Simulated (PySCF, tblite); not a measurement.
**C₇H₆N₂S₂: geometry, infrared bands and NMR shifts**

Aim: predict the infrared bands and NMR shifts of C₇H₆N₂S₂ (`CSc1cccc2snnc12`).

The runs use tblite 0.8.0 and PySCF 2.14.0, with density-fitted response routines of our own; the level of theory stands in each step. All values are computed, except where a source is named. Atoms count from 0, in the outputs and in this text.

**1. Starting geometry**

17 atoms, charge 0, multiplicity 1; geometry from: force field or distance geometry start.

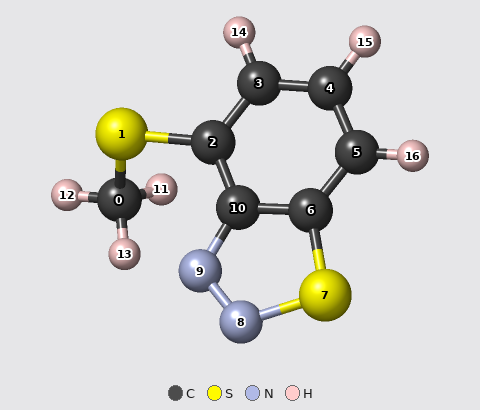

As it starts; carbon dark grey, sulfur yellow, nitrogen light blue, hydrogen pink, atoms numbered; sticks join atoms by distance.

**2. Relaxing the molecule with GFN2-xTB**

What the job is given:

```
{"job": {"kind": "relax", "xc": "GFN2-xTB", "basis": "xTB"}, "charge": 0, "multiplicity": 1}
C     -2.826300    -0.347300    -0.424400
S     -2.072600     0.051500     1.162600
C     -0.371300     0.268100     0.657300
C      0.242600     1.524000     0.820400
C      1.568200     1.707700     0.457200
C      2.308400     0.665500    -0.107800
C      1.685400    -0.575100    -0.264500
S      2.298400    -2.058500    -0.885000
N      0.860500    -2.879100    -0.651300
N     -0.088000    -2.117700    -0.113900
C      0.350800    -0.811400     0.106700
H     -2.596800     0.419400    -1.162800
H     -3.925800    -0.370800    -0.286800
H     -2.505900    -1.321500    -0.792900
H     -0.313800     2.354200     1.267900
H      2.029900     2.685400     0.603600
H      3.349400     0.817500    -0.396100
```

The run is started by

```
OMP_NUM_THREADS=1 python probes_run.py task.json out
```

One launch serves the whole session: the jobs run in the order shown.

What it wrote:

```text
step      E/eV     max force
  0    -825.65007    3.780
  1    -825.89248    1.169
  2    -825.92384    0.564
  3    -825.95703    0.345
  4    -825.96654    0.246
  5    -825.97101    0.149
  6    -825.97291    0.132
  7    -825.97483    0.101
  8    -825.97602    0.088
  9    -825.97684    0.064
 10    -825.97764    0.089
 11    -825.97896    0.119
 12    -825.98105    0.156
 13    -825.98379    0.187
 14    -825.98656    0.165
 15    -825.98913    0.168
 16    -825.99180    0.150
 17    -825.99548    0.181
 18    -826.00073    0.236
 19    -826.00630    0.201
 20    -826.01115    0.195
 21    -826.01575    0.162
 22    -826.01943    0.146
 23    -826.02256    0.144
 24    -826.02602    0.215
 25    -826.02996    0.280
 26    -826.03355    0.285
 27    -826.03644    0.193
 28    -826.03895    0.129
 29    -826.04156    0.117
 30    -826.04327    0.141
 31    -826.04576    0.110
 32    -826.04711    0.074
 33    -826.04815    0.071
 34    -826.04918    0.092
 35    -826.05052    0.123
 36    -826.05184    0.131
 37    -826.05303    0.092
 38    -826.05420    0.091
 39    -826.05563    0.118
 40    -826.05757    0.146
 41    -826.06003    0.147
 42    -826.06275    0.132
 43    -826.06511    0.127
 44    -826.06665    0.216
 45    -826.06920    0.147
 46    -826.07140    0.071
 47    -826.07312    0.075
 48    -826.07429    0.074
 49    -826.07569    0.096
 50    -826.07721    0.108
 51    -826.07875    0.110
 52    -826.08052    0.132
 53    -826.08258    0.136
 54    -826.08587    0.132
 55    -826.08724    0.108
 56    -826.08872    0.066
 57    -826.08947    0.062
 58    -826.09002    0.058
 59    -826.09054    0.068
 60    -826.09113    0.061
 61    -826.09178    0.066
 62    -826.09237    0.059
 63    -826.09294    0.060
 64    -826.09357    0.072
 65    -826.09466    0.077
 66    -826.09596    0.092
 67    -826.09719    0.103
 68    -826.09811    0.092
 69    -826.09885    0.074
 70    -826.09957    0.055
 71    -826.10011    0.064
 72    -826.10050    0.067
 73    -826.10084    0.047
 74    -826.10122    0.064
 75    -826.10156    0.074
 76    -826.10207    0.059
 77    -826.10249    0.053
 78    -826.10294    0.056
 79    -826.10351    0.058
 80    -826.10431    0.053
 81    -826.10504    0.056
 82    -826.10524    0.103
 83    -826.10586    0.046
 84    -826.10611    0.037
 85    -826.10652    0.036
 86    -826.10678    0.055
 87    -826.10719    0.063
 88    -826.10753    0.049
 89    -826.10788    0.041
 90    -826.10810    0.037
 91    -826.10833    0.048
 92    -826.10859    0.036
 93    -826.10883    0.047
 94    -826.10900    0.028
 95    -826.10910    0.021
 96    -826.10919    0.019
 97    -826.10928    0.018
 98    -826.10936    0.021
 99    -826.10944    0.020
100    -826.10952    0.018
101    -826.10959    0.019
102    -826.10964    0.018
103    -826.10967    0.015
104    -826.10969    0.014
105    -826.10972    0.013
106    -826.10975    0.012
107    -826.10978    0.015
108    -826.10982    0.014
109    -826.10987    0.017
110    -826.10992    0.019
111    -826.10998    0.021
112    -826.11005    0.025
113    -826.11013    0.020
114    -826.11023    0.021
115    -826.11033    0.023
116    -826.11043    0.022
117    -826.11049    0.017
118    -826.11052    0.014
119    -826.11054    0.012
120    -826.11056    0.009
```

Relaxation path: (not every step is listed)

| step | energy from step 0 (eV) | largest force (eV/Å) |
| --- | --- | --- |
| 0 | 0.0000 | 3.7795 |
| 1 | -0.2424 | 1.1695 |
| 2 | -0.2738 | 0.5644 |
| 3 | -0.3070 | 0.3454 |
| 4 | -0.3165 | 0.2457 |
| 5 | -0.3209 | 0.1492 |
| 6 | -0.3228 | 0.1324 |
| 7 | -0.3248 | 0.1009 |
| 8 | -0.3259 | 0.0884 |
| 18 | -0.3507 | 0.2355 |
| 28 | -0.3889 | 0.1290 |
| 38 | -0.4041 | 0.0914 |
| 48 | -0.4242 | 0.0737 |
| 58 | -0.4399 | 0.0585 |
| 68 | -0.4480 | 0.0922 |
| 78 | -0.4529 | 0.0563 |
| 88 | -0.4575 | 0.0489 |
| 98 | -0.4593 | 0.0210 |
| 108 | -0.4597 | 0.0140 |
| 115 | -0.4603 | 0.0229 |
| 116 | -0.4604 | 0.0222 |
| 117 | -0.4604 | 0.0166 |
| 118 | -0.4604 | 0.0145 |
| 119 | -0.4605 | 0.0116 |
| 120 | -0.4605 | 0.0087 |

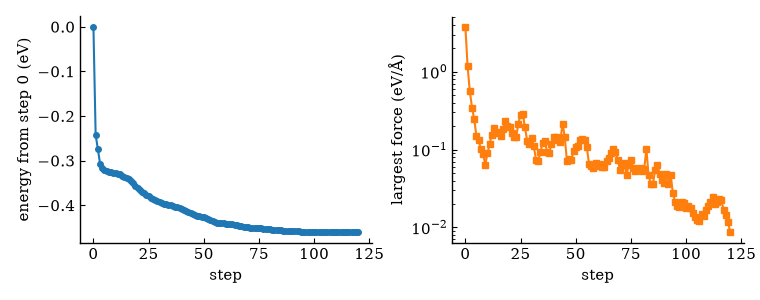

Energy and force, step by step.

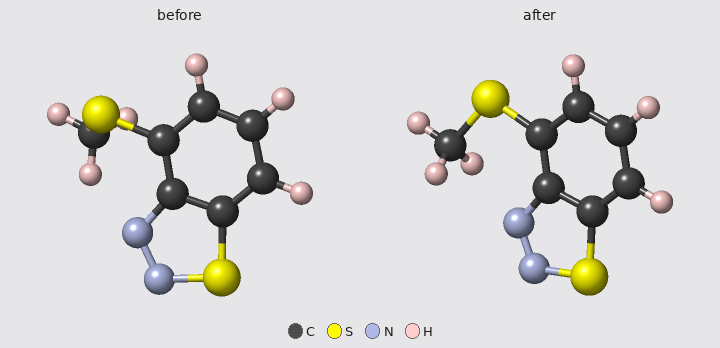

The geometry before (left) and after (right).

Close pairs (by a distance rule), those that changed most:

| bond | before (Å) | after (Å) | change (Å) |
| --- | --- | --- | --- |
| N8–N9 | 1.330 | 1.245 | -0.085 |
| N9–C10 | 1.396 | 1.353 | -0.042 |
| S1–C2 | 1.788 | 1.750 | -0.038 |
| C0–H12 | 1.108 | 1.086 | -0.022 |
| C6–C10 | 1.405 | 1.424 | +0.019 |
| C2–C3 | 1.407 | 1.389 | -0.018 |
| C3–H14 | 1.095 | 1.079 | -0.016 |
| C4–C5 | 1.398 | 1.382 | -0.016 |

The final coordinates are the input of the step that follows.

**3. Infrared spectrum with GFN2-xTB**

What the job is given:

```
{"job": {"kind": "ir", "xc": "GFN2-xTB", "basis": "xTB"}, "charge": 0, "multiplicity": 1}
C     -2.867312    -0.731300    -0.211913
S     -2.155998     0.783737     0.481596
C     -0.422576     0.608772     0.313433
C      0.357203     1.659888     0.779724
C      1.743990     1.642483     0.701023
C      2.422095     0.570224     0.153419
C      1.663955    -0.487360    -0.316705
S      2.145623    -1.974218    -1.054168
N      0.544865    -2.450268    -1.203835
N     -0.282401    -1.628937    -0.768020
C      0.241549    -0.494571    -0.248666
H     -2.599194    -0.819964    -1.259290
H     -3.942155    -0.622723    -0.099727
H     -2.509905    -1.592885     0.341569
H     -0.144461     2.511101     1.213700
H      2.300031     2.487368     1.077274
H      3.497694     0.550683     0.090675
```

What it wrote:

```text
mode    cm-1     km/mol
  1      40.7      7.08
  2     111.2      0.13
  3     176.3      1.77
  4     185.5      0.01
  5     191.8      0.01
  6     232.1      2.13
  7     251.7      1.20
  8     362.6      1.31
  9     386.6      0.58
 10     459.3      1.80
 11     502.8      0.71
 12     516.1      0.41
 13     552.0     18.21
 14     577.4      0.01
 15     652.1     39.12
 16     695.3      0.00
 17     736.5      8.11
 18     756.6     19.00
 19     791.5     29.47
 20     825.3     49.56
 21     874.2      0.60
 22     897.3     81.86
 23     916.5      0.17
 24     940.0      0.88
 25     958.0      1.81
 26    1074.3      7.59
 27    1112.1     13.82
 28    1175.0      1.77
 29    1186.4      3.90
 30    1260.1     29.58
 31    1318.1      0.18
 32    1335.1     11.27
 33    1351.1    100.97
 34    1425.2     38.62
 35    1429.5      7.69
 36    1433.4     31.46
 37    1452.4    106.13
 38    1539.5     82.12
 39    1561.7     14.72
 40    3043.4      0.64
 41    3054.3      1.97
 42    3057.2      4.33
 43    3092.4     12.44
 44    3102.6     16.25
 45    3112.3     13.66
```

The strongest bands and the atoms that carry them (share of the mass-weighted mode):

| cm⁻¹ | km/mol | atoms |
| --- | --- | --- |
| 652 | 39.1 | N8 49 %, S7 18 % |
| 825 | 49.6 | C5 25 %, C2 20 %, C6 15 % |
| 897 | 81.9 | N9 43 %, N8 13 % |
| 1351 | 101.0 | C5 24 %, C2 19 %, C3 17 %, C10 11 % |
| 1425 | 38.6 | H13 22 %, H11 20 %, N9 18 %, N8 11 % |
| 1433 | 31.5 | H11 23 %, H13 20 % |
| 1452 | 106.1 | N8 25 %, N9 20 %, C4 13 %, C10 11 % |
| 1540 | 82.1 | C4 34 %, C10 19 %, C3 15 %, C6 11 % |

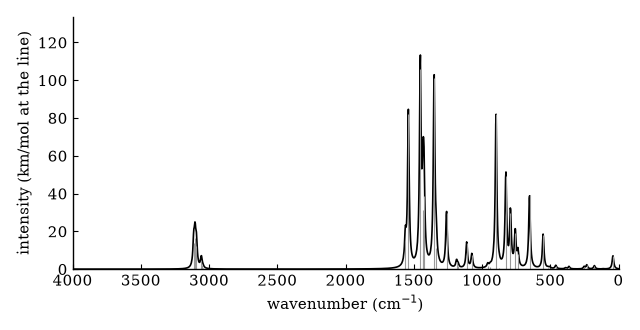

The infrared spectrum from these modes, unscaled. Lines are broadened to a width of 14 cm⁻¹ (Lorentzian).

**4. NMR shieldings: PBE0/pcSseg-1**

Same as in step 3 but for these lines:

```diff
@@ -1,2 +1,2 @@
-{"job": {"kind": "ir", "xc": "GFN2-xTB", "basis": "xTB"}, "charge": 0, "multiplicity": 1}
+{"job": {"kind": "nmr", "xc": "PBE0", "basis": "pcSseg-1"}, "charge": 0, "multiplicity": 1}
 C     -2.867312    -0.731300    -0.211913
```

Method: GIAO PBE0/pcSseg-1 NMR shielding, non-relativistic, gas phase.

What it wrote:

```text
coarse grid: 16696 points
cycle   1  E = -1175.3011610871  dE =  2.277e+00  |g| = 3.986e-01  |ddm| = 4.706e+00
cycle   2  E = -1175.2731294555  dE =  2.803e-02  |g| = 4.984e-01  |ddm| = 1.002e+00
cycle   3  E = -1175.3358267970  dE = -6.270e-02  |g| = 1.304e-01  |ddm| = 6.307e-01
cycle   4  E = -1175.3398462829  dE = -4.019e-03  |g| = 5.363e-02  |ddm| = 1.907e-01
cycle   5  E = -1175.3403952401  dE = -5.490e-04  |g| = 1.733e-02  |ddm| = 5.877e-02
cycle   6  E = -1175.3404578604  dE = -6.262e-05  |g| = 6.862e-03  |ddm| = 2.460e-02
cycle   7  E = -1175.3404696331  dE = -1.177e-05  |g| = 1.593e-03  |ddm| = 9.788e-03
cycle   8  E = -1175.3404701341  dE = -5.010e-07  |g| = 7.790e-04  |ddm| = 2.806e-03
final grid: 156168 points
cycle   9  E = -1175.4074829131  dE = -2.722e-05  |g| = 1.062e-02  |ddm| = 5.261e-02
cycle  10  E = -1175.4074443209  dE =  3.859e-05  |g| = 1.595e-02  |ddm| = 2.868e-02
cycle  11  E = -1175.4075098573  dE = -6.554e-05  |g| = 2.539e-03  |ddm| = 2.047e-02
cycle  12  E = -1175.4075114023  dE = -1.545e-06  |g| = 5.202e-04  |ddm| = 3.271e-03
cycle  13  E = -1175.4075114583  dE = -5.596e-08  |g| = 1.850e-04  |ddm| = 6.764e-04
cycle  14  E = -1175.4075114661  dE = -7.853e-09  |g| = 5.375e-05  |ddm| = 2.296e-04
cycle  15  E = -1175.4075114668  dE = -6.376e-10  |g| = 2.391e-05  |ddm| = 8.519e-05
converged SCF energy = -1175.4075114668

GIAO shielding tensors (ppm)
atom      isotropic    diamagn.    paramagn.     s11        s22        s33       span
  0 C      160.620     250.378     -89.759    148.549    159.518    173.793     25.244
  1 S      460.750    1056.030    -595.280    315.601    381.881    684.769    369.169
  2 C       38.902     260.431    -221.528    -31.440     -4.423    152.570    184.011
  3 C       59.420     249.602    -190.183    -40.085     51.278    167.065    207.150
  4 C       54.861     254.387    -199.527    -53.767     43.120    175.229    228.996
  5 C       68.401     249.110    -180.709    -24.645     50.896    178.951    203.596
  6 C       31.314     267.981    -236.667    -41.391     -1.553    136.886    178.276
  7 S       16.250    1056.047   -1039.797   -473.261    214.034    307.976    781.237
  8 N     -191.378     316.930    -508.308   -527.155   -174.852    127.874    655.030
  9 N     -200.911     329.421    -530.332   -609.414   -176.589    183.271    792.684
 10 C       32.131     247.099    -214.968    -14.132     11.365     99.160    113.292
 11 H       27.624      30.238      -2.615     22.545     25.800     34.526     11.982
 12 H       29.287      27.470       1.817     23.656     27.073     37.133     13.477
 13 H       27.581      30.255      -2.675     22.427     25.836     34.480     12.053
 14 H       24.032      31.316      -7.284     18.914     23.666     29.516     10.601
 15 H       24.033      29.113      -5.080     19.780     25.328     26.991      7.211
 16 H       23.754      30.278      -6.525     18.099     25.315     27.847      9.749
```

Run time: 56 s. Hardware: 1 thread of Arm Neoverse V1, shared host; peak memory 1.1 GiB.

The references, computed at this level on geometries of the same kind, shield at (ppm): ¹H TMS 31.72, ¹³C TMS 186.9, ¹⁵N NH3 267.7, ³³S CS2 504. Their shielding less the atom's gives the shift. The references are single molecules in the gas phase, so shifts against H2O, NH3 or PH3 are not on the usual liquid scales. Atoms listed in one row are averaged.

| atoms | environment | σ (ppm) | δ (ppm) | δ scaled to CDCl3 |
| --- | --- | --- | --- | --- |
| C6 | ring-fusion aromatic carbon | 31.3 | 155.6 | 145.6 |
| C10 | ring-fusion aromatic carbon | 32.1 | 154.8 | 149.2 |
| C2 | aromatic carbon bearing sulfur | 38.9 | 148.0 | 138.1 |
| C4 | aromatic CH | 54.9 | 132.1 | 127.0 |
| C3 | aromatic CH | 59.4 | 127.5 | 122.5 |
| C5 | aromatic CH | 68.4 | 118.5 | 113.8 |
| C0 | methyl carbon bonded to S | 160.6 | 26.3 | 19.3 |
| H16 | hydrogen on an aromatic CH | 23.75 | 7.96 | 7.61 |
| H14 | hydrogen on an aromatic CH | 24.03 | 7.68 | 7.35 |
| H15 | hydrogen on an aromatic CH | 24.03 | 7.68 | 7.35 |
| H11, H12, H13 | hydrogen on a methyl carbon bonded to S | 28.16 | 3.55 | 3.46 |
| S7 | aromatic ring sulfur | 16 | 487 | – |
| S1 | sulfide sulfur | 461 | 43 | – |
| N9 | pyridine-type nitrogen of an azole | -200.9 | 468.6 | – |
| N8 | pyridine-type nitrogen of an azole | -191.4 | 459.1 | – |

The scaled column applies a straight-line fit of computed shieldings to shifts measured in CDCl3, with any fitted terms for Cl, Br or S neighbours (root-mean-square error 0.16 ppm for H, 1.9 ppm for C).

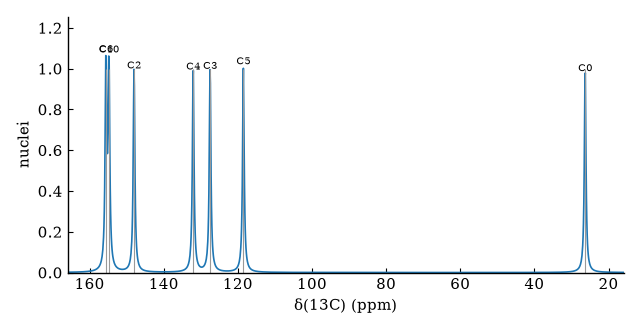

¹³C lines at the computed shifts, without couplings. Lines are broadened to a width of 0.52 ppm (Lorentzian).

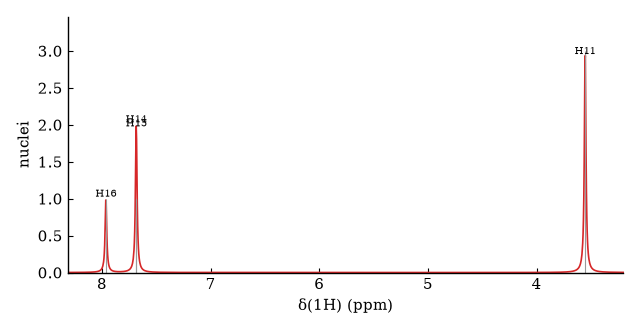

¹H lines at the computed shifts, without couplings. Lines are broadened to a width of 0.02 ppm (Lorentzian).

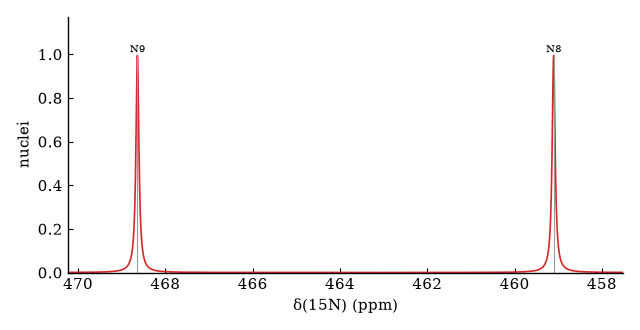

¹⁵N lines at the computed shifts, without couplings. Lines are broadened to a width of 0.08 ppm (Lorentzian).

Charges from the same density, by scheme (e):

| atoms | Mulliken | IAO | Hirshfeld | ESP fit |
| --- | --- | --- | --- | --- |
| C0 | -0.36 | -0.50 | -0.12 | -0.42 |
| S1 | 0.11 | 0.19 | 0.04 | -0.04 |
| C2 | -0.33 | -0.10 | -0.01 | -0.47 |
| C3 | -0.01 | -0.17 | -0.06 | 0.02 |
| C4 | -0.06 | -0.13 | -0.04 | -0.29 |
| C5 | 0.02 | -0.18 | -0.07 | -0.08 |
| C6 | -0.50 | -0.15 | -0.03 | -0.39 |
| S7 | 0.46 | 0.42 | 0.15 | 0.21 |
| N8 | -0.25 | -0.27 | -0.11 | -0.27 |
| N9 | -0.30 | -0.13 | -0.06 | -0.24 |
| C10 | 0.43 | 0.03 | 0.01 | 0.95 |

Hirshfeld charges:

C0 -0.12; S1 0.04; C2 -0.01; C3 -0.06; C4 -0.04; C5 -0.07; C6 -0.03; S7 0.15; N8 -0.11; N9 -0.06; C10 0.01; H11 0.04; H12 0.05; H13 0.04; H14 0.05; H15 0.06; H16 0.05

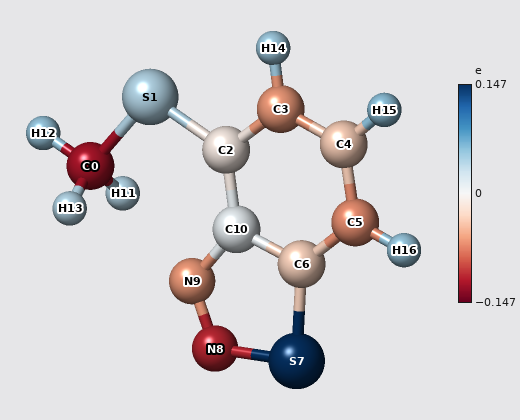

Hirshfeld charges, as colours on the atoms.

Mayer bond orders: C0–S1 1.00, S1–C2 1.14, C2–C3 1.44, C3–C4 1.43, C4–C5 1.45, C5–C6 1.34, C6–S7 1.19, S7–N8 1.07, N8–N9 1.63, N9–C10 1.18, C10–C2 1.16, C10–C6 1.12.

Ring of atoms C2, C3, C4, C5, C6, C10: NICS(0) -9.0, NICS(1) -11.0, NICS(1)zz -26.3 ppm.

Ring of atoms C6, S7, N8, N9, C10: NICS(0) -11.6, NICS(1) -12.4, NICS(1)zz -28.6 ppm.

**5. What came out**

```
                                                              quantity                                               value
                             strongest single infrared mode (GFN2-xTB)                               1452 cm⁻¹, 106 km/mol
                                          zero-point energy (GFN2-xTB)                                       72.5 kcal/mol
                                ¹³C shifts against TMS (PBE0/pcSseg-1)  155.6, 154.8, 148.0, 132.1, 127.5, 118.5, 26.3 ppm
¹H shifts against TMS (PBE0/pcSseg-1, means over atoms taken as alike)                          7.96, 7.68, 7.68, 3.55 ppm
                                ³³S shifts against CS2 (PBE0/pcSseg-1)                                         487, 43 ppm
                                ¹⁵N shifts against NH3 (PBE0/pcSseg-1)                                    468.6, 459.1 ppm
```

What this shows: The optimisation took 120 steps and gained 0.460 eV; among the bonded pairs, N8–N9 changed most, from 1.330 to 1.245 Å. All 45 modes are real, so the xTB geometry is a minimum. The strongest single mode, at 1452 cm⁻¹, is spread over many atoms; the largest shares are those of N8, N9. GFN2-xTB is a fitted tight-binding method: band positions and strengths are rough. Its intensities can rank the bands wrongly. NICS(1)zz of -26 ppm above the planar ring from C2 marks a diatropic (aromatic) ring current. NICS(1)zz of -29 ppm above the planar ring from C6 marks a diatropic (aromatic) ring current.
